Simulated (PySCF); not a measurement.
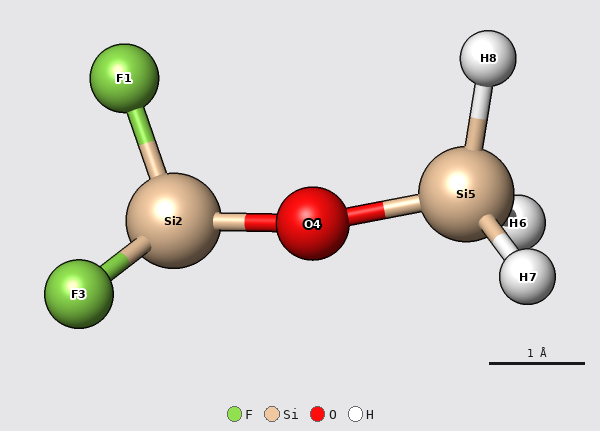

Fig. 1: The structure (ball-and-stick view, seen at a tilt; atoms are numbered from 1 in the order of the input). Bond lengths as drawn: F–Si 1.59 Å, H–Si 1.48 Å and O–Si 1.61 to 1.65 Å.

## Si$_{2}$H$_{3}$OF$_{2}$: GW calculation

- system: Si$_{2}$H$_{3}$OF$_{2}$, multiplicity 2
- method: G0W0 (BP86)/def2-SVP, UKS (PySCF 2.14.0)

The geometry comes from this level: PBE0-D4/def2-TZVP.

## Input (calc.py)
```python
# F[Si](F)O[SiH3]
from pyscf import gto, dft
from pyscf.gw.ugw_ac import UGWAC

molecule = gto.M(
    atom=[
    ('F', (0.224200, -2.121800, 1.524700)),
    ('Si', (-0.441900, -1.746500, 0.130600)),
    ('F', (0.109000, -2.787900, -0.932500)),
    ('O', (0.028200, -0.276100, -0.316200)),
    ('Si', (0.039600, 1.361700, -0.147900)),
    ('H', (-1.326000, 1.832700, 0.191200)),
    ('H', (0.474900, 1.945300, -1.437300)),
    ('H', (0.984100, 1.735600, 0.931700)),
],
    basis='def2-svp',
    verbose=3,
    max_memory=1860,
    charge=0,
    spin=1,
)

mf = dft.UKS(molecule, xc='bp86')
mf.grids.level = 4
mf.conv_tol = 1e-10
mf.kernel()
if not mf.converged:
    mf = mf.newton().run(mf.mo_coeff, mf.mo_occ)

etot = mf.e_tot
print('E = %.10f Eh' % etot)

nocc = molecule.nelec[0]
orbs = list(range(max(0, nocc - 2), min(molecule.nao, nocc + 2)))
mygw = UGWAC(mf)
mygw.orbs = orbs
mygw.kernel()
for s in range(2):
    print('spin', s)
    for p in orbs:
        print('%4d %12.4f %12.4f' % (p + 1, mf.mo_energy[s][p] * 27.211386, mygw.mo_energy[s][p] * 27.211386))
```

Hardware: 1 thread of Arm Neoverse V1, 24 GiB of memory available, shared host.

Command:
```bash
OMP_NUM_THREADS=1 python calc.py
```

## The program's output
```
WARN: HOMO -0.198521631326732 >= LUMO -0.198521631326731

converged SCF energy = -855.48035928329  <S^2> = 0.75114641  2S+1 = 2.0011461
E = -855.4803592833 Eh

WARN: GW QP energies may not be sorted from min to max

spin 0
  28      -8.0863     -11.2131
  29      -5.6569      -8.4062
  30      -0.4881       2.8453
  31       0.8158       4.2375
spin 1
  28      -8.0516     -11.1597
  29      -3.7354      -0.5714
  30      -0.3864       2.9678
  31       0.9996       4.3239
```

## Key numbers

```json
{"quantity": "outcome", "value": "converged"}
{"quantity": "total energy", "value": "−855.480359 hartree"}
{"quantity": "basis functions", "value": "93"}
{"quantity": "⟨S²⟩", "value": "0.751"}
{"quantity": "dipole moment", "value": "1.81 D"}
{"quantity": "wall time", "value": "40 s"}
{"quantity": "peak memory", "value": "0.55 GiB"}
```
